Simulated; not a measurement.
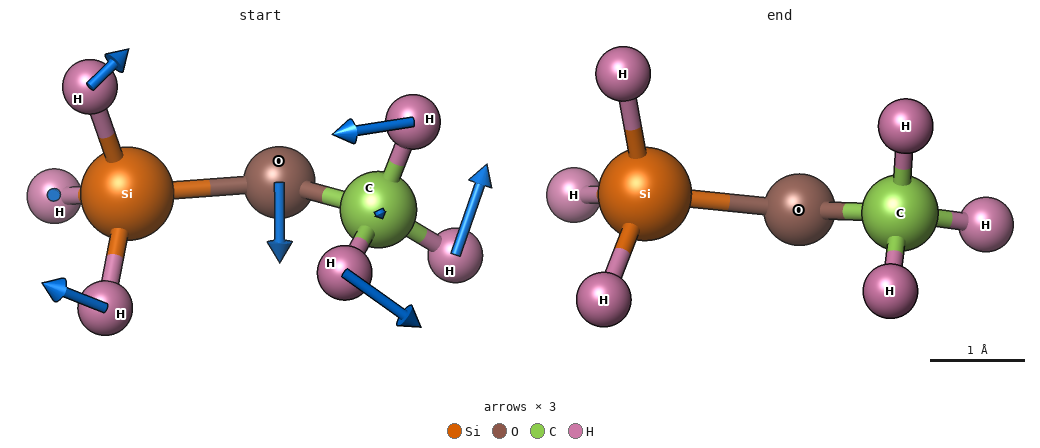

The structure of CH6OSi before (left) and after (right) a relaxation, at one scale. The blue arrows give the displacements, 3 times their true length.

Style: ball-and-stick. Shown at a tilt.

The run prepares the start of a later molecular dynamics calculation, from a guessed geometry.

Method: RKS CAM-B3LYP-D4/6-31G.

The input:
```yaml
crystal:
  periodic: [false, false, false]
  atoms:
    - { symbol: Si, position_ang: [0.0, 0.0, 0.0] }
    - { symbol: O, position_ang: [0.0, 0.0, 1.68] }
    - { symbol: C, position_ang: [-1.1112, -0.3437, 2.4945] }
    - { symbol: H, position_ang: [-1.814, -0.9775, 1.9143] }
    - { symbol: H, position_ang: [-0.7584, -0.9037, 3.3856] }
    - { symbol: H, position_ang: [-1.6313, 0.5809, 2.8212] }
    - { symbol: H, position_ang: [1.3768, 0.0, -0.4862] }
    - { symbol: H, position_ang: [-0.6877, 1.1914, -0.4862] }
    - { symbol: H, position_ang: [-0.6877, -1.1914, -0.4862] }
basis:
  gaussian: { orbitals: "6-31G" }
hamiltonian:
  xc: cam_b3lyp
  dispersion: d4
relax:
  f_tol: 0.02
  max_steps: 40
```

Command:
```bash
dft run input.yaml --threads 1 --pin off --max-ram 2048MiB --backend cpu --events-out ev --progress --plain --runs-dir out
```

Summarise the run.

The atom that moves furthest after the best rigid fit is H4 (0.35 Å). By element the largest moves are H 0.35 Å, O 0.30 Å, C 0.04 Å, Si 0.03 Å. Some distances before and after: Si1–H8 1.459 → 1.504 Å, Si1–O2 1.680 → 1.724 Å, Si1–H7 1.460 → 1.489 Å, C3–H5 1.110 → 1.090 Å. Bond angles that change, for instance: O2–Si1–H7 109.5° → 105.9°, O2–C3–H5 109.5° → 107.4°, O2–C3–H4 109.5° → 111.6°. Among other motions, groups turn about O2–C3 by about 35°. Over 6 accepted moves (7 points after the start) the energy falls by 13.2 kJ/mol. Largest force component: 1 eV/Å at the start, 0.0029 eV/Å at the end. The line search rejected the trial step at point 4 of the run, counted from 0. The run took 11 s on 1 thread of Intel(R) Xeon(R) 6975P-C (Granite Rapids), on a shared host, peak memory 0.14 GiB.

Limits of the set-up: the basis has no polarisation functions, which atoms past neon need.
